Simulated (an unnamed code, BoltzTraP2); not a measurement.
# Na3TeBr (invented, antiperovskite type): deformation potentials from strained cells

Wanted: volume and shear deformation potentials of Na3TeBr (invented, antiperovskite type), with elastic constants from the same runs. The cell was relaxed beforehand at this level; its volume lies 26.6 % under that of the starting entry.

Method: DFT PBE, scalar-relativistic, plane waves, PAW, in the unnamed code.

## 1. The structure

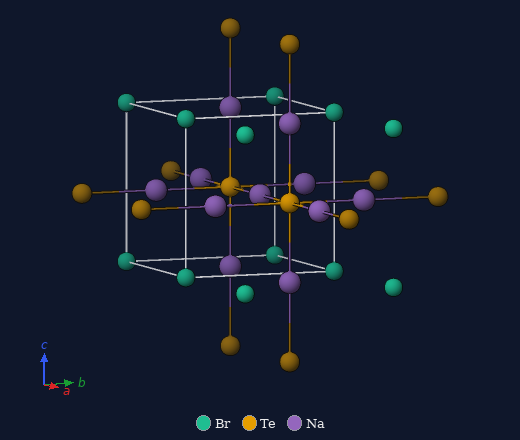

The cell as given, slightly off an axis (bromine teal, tellurium orange, sodium purple). 2×1×1 cells are drawn. Some periodic images of atoms are drawn too.

## 2. Tight relaxation

The runs that follow take small differences, which need a base closer to rest than an ordinary relaxation gives.

input.yaml reads:

```yaml
crystal:
  lattice:
    - [5.8290243244, 0.0, 0.0]
    - [0.0, 5.8290243244, 0.0]
    - [0.0, 0.0, 5.8290243244]
  atoms:
    - { symbol: Br, position: [0.0, 0.0, 0.0] }
    - { symbol: Te, position: [0.5, 0.5, 0.5] }
    - { symbol: Na, position: [0.5, 0.5, 0.0] }
    - { symbol: Na, position: [0.5, 0.0, 0.5] }
    - { symbol: Na, position: [0.0, 0.5, 0.5] }
kpoints:
  mp_grid: { grid: [6, 6, 6] }
hamiltonian:
  xc: pbe
scf:
  occupations: { method: fixed }
output:
  forces: true
  stress: true
  eigenvalues: true
relax:
  adjacent_minimum: "off"
  f_tol: 0.001
  max_steps: 60
  cell: { stress_tol: 0.01 }
```

Run with:

```sh
$ dft run input.yaml --threads 4 --pin off --max-ram 9216MiB --backend cpu --events-out ev --progress --plain --runs-dir out
```

Numbers of over 12 decimals in the logs are rounded to 6 here.

What it wrote:

```text
Engine: dft, x86_64-unknown-linux-gnu
Pseudopotentials: kind: paw
Pseudopotential: Br, paw, valence charge 7, recommended cutoff 420 eV (normal), Br.paw
Pseudopotential: Te, paw, valence charge 16, recommended cutoff 420 eV (normal), Te.paw
Pseudopotential: Na, paw, valence charge 9, recommended cutoff 420 eV (normal), Na.paw
Functional definition: PBE
  parameter kappa = 0.804
[...]
F+E_penalty+E_count = -14227.21958583 eV   max|allowed force component| = 1.891e-29 eV/Å   (the final SCF, on the basis selected at the relaxed cell)
  cell:  # Å, volume = 197.9963 Å³
    - [5.828440, 0, 0.0]
    - [0, 5.828440, 0.0]
    - [0.0, 0.0, 5.828440]
  atoms:
    - { symbol: Br, position: [0, 0, 0] }
    - { symbol: Te, position: [0.5, 0.5, 0.5] }
    - { symbol: Na, position: [0.5, 0.5, 0] }
    - { symbol: Na, position: [0.5, 0, 0.5] }
    - { symbol: Na, position: [0, 0.5, 0.5] }
[key lines of the parts left out:]
SCF converged after 10 iterations
Free energy (F): -14227.219586 eV
Fermi energy:    0.511096 eV
P = ⅓ Tr σ = -0.0077 GPa (-0.077 kbar)
```

Run time: 2.3 s. Hardware: 4 threads of AMD EPYC 9R45, shared host; peak memory 0.61 GiB.

Little changed from the start: no atom moved by 0.005 Å and no cell edge by 0.1 %.

Numbers from this step:

| Quantity | Value |
| --- | --- |
| free energy | -14227.2196 eV |
| pressure | -0.007695 GPa |
| energy per atom | -2845.4439 eV |
| volume per atom | 39.60 Å³ |
| VBM k | 0, 0, 0 |
| CBM k | 0, 0, 0 |
| gap on the ground-state mesh | 2.416 eV |
| direct gap on the ground-state mesh | 2.416 eV |

## 3. Curvature at the band edges

The curvature is taken from levels at small steps around each extremum, in 13 directions and at two step lengths.

input.yaml reads:

```yaml
crystal:
  lattice:
    - [5.8284402674, 0.0, 0.0]
    - [0.0, 5.8284402674, 0.0]
    - [0.0, 0.0, 5.8284402674]
  atoms:
    - { symbol: Br, position: [0.0, 0.0, 0.0] }
    - { symbol: Te, position: [0.5, 0.5, 0.5] }
    - { symbol: Na, position: [0.5, 0.5, 0.0] }
    - { symbol: Na, position: [0.5, 0.0, 0.5] }
    - { symbol: Na, position: [0.0, 0.5, 0.5] }
kpoints:
  mp_grid: { grid: [6, 6, 6] }
hamiltonian:
  xc: pbe
scf:
  occupations: { method: gaussian, width: 0.01 }
  n_extra_bands: 11
output:
  eigenvalues: true
  eigenstates:
    kpoints:
      - [0.0, 0.0, 0.0]
      - [0.007421001, 0.0, 0.0]
      - [0.0, 0.007421001, 0.0]
      - [0.0, 0.0, 0.007421001]
      - [0.00524744, 0.00524744, 0.0]
      - [0.00524744, -0.00524744, 0.0]
      - [0.00524744, 0.0, 0.00524744]
      - [0.00524744, 0.0, -0.00524744]
      [... 98 more points cut here ...]
checkpoint:
  read: start.run
  write: ck
  compress: false
  write_wavefunctions: false
  write_every: 100000
```

What it wrote:

```text
Warning: checkpoint.read: basis.xc_grid differs: saved 2, current 1 (points along each axis for each point of the dense box; where the key is left out runs that use forces, runs that use the stress, dielectric runs by a finite field, finite-displacement phonons, runs of phonons.displacement_patterns under a GGA or a meta-GGA, phonons by method: dfpt, dielectric runs by the response, runs on support functions, runs on [...]
[...]
--- Band table (eV; the first three rows and the last of 20) ---
  k-point 0: bands = [... 21 lower, -0.2153, 0.5109, 0.5109, 0.5109, 2.9269, 5.0067, 5.0067, 7.6246, ... 7 higher]
  k-point 1: bands = [... 21 lower, -0.1766, 0.2939, 0.4718, 0.4718, 3.2689, 5.1258, 5.2388, 7.2726, ... 7 higher]
  k-point 2: bands = [... 21 lower, -0.0786, -0.0658, 0.3727, 0.3727, 4.0049, 5.4720, 5.4838, 6.8842, ... 7 higher]
  k-point 19: bands = [... 21 lower, -0.1936, -0.1909, -0.1909, -0.1909, 5.5560, 5.5560, 5.5560, 6.9540, ... 7 higher]
[key lines of the parts left out:]
SCF converged after 3 iterations
Free energy (F): -14227.219708 eV
Fermi energy:    1.718895 eV
```

It took 3 s on 4 threads; peak memory 0.72 GiB.

Numbers from this step:

| Quantity | Value |
| --- | --- |
| free energy | -14227.2197 eV |
| gap | 2.416 eV |
| least direct gap at the extrema | 2.416 eV |

Principal masses from central differences at 0.008 and 0.03 1/Å; none where several bands meet, where no mass tensor could be fitted or where the gap at the point is too small for a parabola. Band extrema:

```csv
band,point,k1,k2,k3,valleys in the zone,degeneracy,E - E_VBM (eV),direct gap there (eV),m1 (m_e),m2 (m_e),m3 (m_e),DOS mass of one valley (m_e),conductivity mass (m_e),non-parabolicity (1/eV)
conduction,Γ,0,0,0,1,1,2.416,2.416,0.319,0.319,0.319,0.319,0.319,-
valence,Γ,0,0,0,1,3,0,2.416,-,-,-,-,-,-
```

The refined gap is 2.416 eV, within a few meV of the value on the ground-state mesh. The valence top is threefold here, which spin–orbit coupling would split.

## 4. Strained cell: uniform, +0.5 %

Uniform scaling of the cell gives the volume potentials and the stiffness against it.

The cell differs from the one that the last finished run ended in (a 5.828 → 5.858 Å, b 5.828 → 5.858 Å, c 5.828 → 5.858 Å).

input.yaml reads:

```yaml
crystal:
  lattice:
    - [5.8575824688, 0.0, 0.0]
    - [0.0, 5.8575824688, 0.0]
    - [0.0, 0.0, 5.8575824688]
  atoms:
    - { symbol: Br, position: [0.0, 0.0, 0.0] }
    - { symbol: Te, position: [0.5, 0.5, 0.5] }
    - { symbol: Na, position: [0.5, 0.5, 0.0] }
    - { symbol: Na, position: [0.5, 0.0, 0.5] }
    - { symbol: Na, position: [0.0, 0.5, 0.5] }
kpoints:
  mp_grid: { grid: [4, 4, 4] }
hamiltonian:
  xc: pbe
scf:
  occupations: { method: gaussian, width: 0.01 }
  n_extra_bands: 9
output:
  forces: true
  stress: true
  eigenvalues: true
  eigenstates: { kpoints: [[0.0, 0.0, 0.0], [0.0, 0.0, 0.0]] }
  write_potential: true
  volumetric_format: npy
```

What it wrote:

```text
[...]
Crystal: 5 atoms, lattice volume = 200.981 Å³
Basis set: ecut = 420 eV, 3887 PW (Γ), exchange–correlation on 80×80×80 points (8 copies of the dense FFT grid, shifted against one another)
Bands: 34, of which v1, the nominal top of the filled ones, is band 25 counted from 1 (24 counted from 0)
Symmetry: 48 space group operations
[...]
k-points: 10 of 64
[...]
k-point 0: bands = [... 21 lower, -0.2725, 0.4323, 0.4323, 0.4323, 2.8299, 4.9063, 4.9063, 7.5285, ... 5 higher]
  k-point 1: bands = [... 21 lower, -0.1906, 0.0383, 0.3503, 0.3503, 3.5059, 5.1677, 5.3142, 6.9471, ... 5 higher]
  k-point 2: bands = [... 21 lower, -0.0661, -0.0661, 0.2251, 0.2251, 4.4844, 5.0746, 5.7308, 6.3149, ... 5 higher]
  k-point 9: bands = [... 21 lower, -0.2588, -0.2450, -0.2450, -0.2450, 5.4513, 5.4513, 5.4513, 6.8215, ... 5 higher]
[key lines of the parts left out:]
SCF converged after 7 iterations
Free energy (F): -14227.217273 eV
Fermi energy:    1.631127 eV
P = ⅓ Tr σ = -0.1920 GPa (-1.920 kbar)
```

It took 0.75 s on 4 threads; peak memory 0.56 GiB; 2.4 s of CPU time.

From the run's Fermi level; bands 1 to 25 are filled. Levels at the listed points:

```csv
k1,k2,k3,band 23 (eV),band 24 (eV),band 25 (eV),band 26 (eV),band 27 (eV),band 28 (eV)
0,0,0,-1.199,-1.199,-1.199,1.199,3.275,3.275
0,0,0,-1.199,-1.199,-1.199,1.199,3.275,3.275
```

The pressure is -0.19 GPa.

The run ends at a pressure of -0.19 GPa.

## 5. Strained cell: uniform, -0.5 %

The opposite sign, so that central differences cancel the even orders.

The cell differs from the one that the last finished run ended in (a 5.858 → 5.799 Å, b 5.858 → 5.799 Å, c 5.858 → 5.799 Å).

input.yaml: that of step 4 with these lines changed.

```diff
@@ -2,5 +2,5 @@
   lattice:
-    - [5.8575824688, 0.0, 0.0]
-    - [0.0, 5.8575824688, 0.0]
-    - [0.0, 0.0, 5.8575824688]
+    - [5.7992980661, 0.0, 0.0]
+    - [0.0, 5.7992980661, 0.0]
+    - [0.0, 0.0, 5.7992980661]
   atoms:
```

What it wrote:

```text
[...]
Crystal: 5 atoms, lattice volume = 195.041 Å³
Basis set: ecut = 420 eV, 3791 PW (Γ), exchange–correlation on 80×80×80 points (8 copies of the dense FFT grid, shifted against one another)
Bands: 34, of which v1, the nominal top of the filled ones, is band 25 counted from 1 (24 counted from 0)
Symmetry: 48 space group operations
[...]
k-points: 10 of 64
[...]
k-point 0: bands = [... 21 lower, -0.1564, 0.5928, 0.5928, 0.5928, 3.0258, 5.1087, 5.1087, 7.7229, ... 5 higher]
  k-point 1: bands = [... 21 lower, -0.0720, 0.1781, 0.5070, 0.5070, 3.7241, 5.3790, 5.5378, 7.1579, ... 5 higher]
  k-point 2: bands = [... 21 lower, 0.0542, 0.0542, 0.3786, 0.3786, 4.7436, 5.2988, 5.9878, 6.4911, ... 5 higher]
  k-point 9: bands = [... 21 lower, -0.1358, -0.1250, -0.1250, -0.1250, 5.6626, 5.6626, 5.6626, 7.0887, ... 5 higher]
[key lines of the parts left out:]
SCF converged after 6 iterations
Free energy (F): -14227.217471 eV
Fermi energy:    1.809317 eV
P = ⅓ Tr σ = 0.1912 GPa (1.912 kbar)
```

It took 0.69 s on 4 threads; peak memory 0.54 GiB.

From the run's Fermi level; bands 1 to 25 are filled. Levels at the listed points:

```csv
k1,k2,k3,band 23 (eV),band 24 (eV),band 25 (eV),band 26 (eV),band 27 (eV),band 28 (eV)
0,0,0,-1.216,-1.216,-1.216,1.216,3.299,3.299
0,0,0,-1.216,-1.216,-1.216,1.216,3.299,3.299
```

The pressure is 0.19 GPa.

The run ends at a pressure of 0.19 GPa.

## 6. Strained cell: along z, +0.5 %

A stretch along z lowers the symmetry: it can split degenerate edges and shift valleys on the z axis against those on x and y.

The cell differs from the one that the last finished run ended in (a 5.799 → 5.828 Å, b 5.799 → 5.828 Å, c 5.799 → 5.858 Å).

input.yaml: that of step 5 with these lines changed.

```diff
@@ -2,5 +2,5 @@
   lattice:
-    - [5.7992980661, 0.0, 0.0]
-    - [0.0, 5.7992980661, 0.0]
-    - [0.0, 0.0, 5.7992980661]
+    - [5.8284402674, 0.0, 0.0]
+    - [0.0, 5.8284402674, 0.0]
+    - [0.0, 0.0, 5.8575824688]
   atoms:
```

What it wrote:

```text
[...]
Crystal: 5 atoms, lattice volume = 198.986 Å³
Basis set: ecut = 420 eV, 3887 PW (Γ), exchange–correlation on 80×80×80 points (8 copies of the dense FFT grid, shifted against one another)
Bands: 34, of which v1, the nominal top of the filled ones, is band 25 counted from 1 (24 counted from 0)
Symmetry: 16 space group operations
[...]
k-points: 18 of 64
[...]
k-point 0: bands = [... 21 lower, -0.2317, 0.4847, 0.4847, 0.4854, 2.8941, 4.9569, 4.9891, 7.5858, ... 5 higher]
  k-point 1: bands = [... 21 lower, -0.1498, 0.0875, 0.4015, 0.4015, 3.5756, 5.2516, 5.3696, 7.0239, ... 5 higher]
  k-point 2: bands = [... 21 lower, -0.0259, -0.0259, 0.2758, 0.2758, 4.5626, 5.1441, 5.8241, 6.3823, ... 5 higher]
  k-point 17: bands = [... 21 lower, -0.2102, -0.2102, -0.2077, -0.2072, 5.5036, 5.5291, 5.5291, 6.8928, ... 5 higher]
[key lines of the parts left out:]
SCF converged after 6 iterations
Free energy (F): -14227.218593 eV
Fermi energy:    1.689722 eV
P = ⅓ Tr σ = -0.0692 GPa (-0.692 kbar)
```

Wall time 0.96 s (4 threads); peak memory 0.59 GiB; 3.3 s of CPU time.

From the run's Fermi level; bands 1 to 25 are filled. Levels at the listed points:

```csv
k1,k2,k3,band 23 (eV),band 24 (eV),band 25 (eV),band 26 (eV),band 27 (eV),band 28 (eV)
0,0,0,-1.205,-1.205,-1.204,1.204,3.267,3.299
0,0,0,-1.205,-1.205,-1.204,1.204,3.267,3.299
```

At this level the gap is 2.41 eV on the k-mesh of the self-consistent run, which can miss the band edges.

## 7. Strained cell: along z, -0.5 %

The same strain reversed: the difference of the two runs gives the linear term.

The cell differs from the one that the last finished run ended in (c 5.858 → 5.799 Å).

input.yaml: that of step 6 with these lines changed.

```diff
@@ -4,3 +4,3 @@
     - [0.0, 5.8284402674, 0.0]
-    - [0.0, 0.0, 5.8575824688]
+    - [0.0, 0.0, 5.7992980661]
   atoms:
```

What it wrote:

```text
[...]
Crystal: 5 atoms, lattice volume = 197.006 Å³
Basis set: ecut = 420 eV, 3887 PW (Γ), exchange–correlation on 80×80×80 points (8 copies of the dense FFT grid, shifted against one another)
Bands: 34, of which v1, the nominal top of the filled ones, is band 25 counted from 1 (24 counted from 0)
Symmetry: 16 space group operations
[...]
k-points: 18 of 64
[...]
k-point 0: bands = [... 21 lower, -0.1902, 0.5382, 0.5386, 0.5386, 2.9597, 5.0244, 5.0573, 7.6434, ... 5 higher]
  k-point 1: bands = [... 21 lower, -0.1142, 0.1273, 0.4539, 0.4539, 3.6523, 5.2938, 5.4811, 7.0797, ... 5 higher]
  k-point 2: bands = [... 21 lower, 0.0127, 0.0127, 0.3261, 0.3261, 4.6632, 5.2271, 5.8926, 6.4224, ... 5 higher]
  k-point 17: bands = [... 21 lower, -0.1718, -0.1718, -0.1666, -0.1666, 5.5827, 5.5827, 5.6086, 6.9905, ... 5 higher]
[key lines of the parts left out:]
SCF converged after 7 iterations
Free energy (F): -14227.218659 eV
Fermi energy:    1.749139 eV
P = ⅓ Tr σ = 0.0584 GPa (0.584 kbar)
```

It took 0.96 s on 4 threads; peak memory 0.59 GiB; 3.3 s of CPU time.

From the run's Fermi level; bands 1 to 25 are filled. Levels at the listed points:

```csv
k1,k2,k3,band 23 (eV),band 24 (eV),band 25 (eV),band 26 (eV),band 27 (eV),band 28 (eV)
0,0,0,-1.211,-1.211,-1.211,1.21,3.275,3.308
0,0,0,-1.211,-1.211,-1.211,1.21,3.275,3.308
```

The run ends at a pressure of 0.06 GPa.

(Continued in part 2 of 2.)

[Launcher and loader lines and one remark on files are left out of these logs.]

[Logs are printed without paths, hosts, clocks, repeated set-up lines and the standing remarks that a program may print on its own settings, such as how far it seeks lower states.]

[Hosts, paths, dates, database ids (printed as entryN), source tags and the programs' standing remarks are cut or masked in the printed files.]
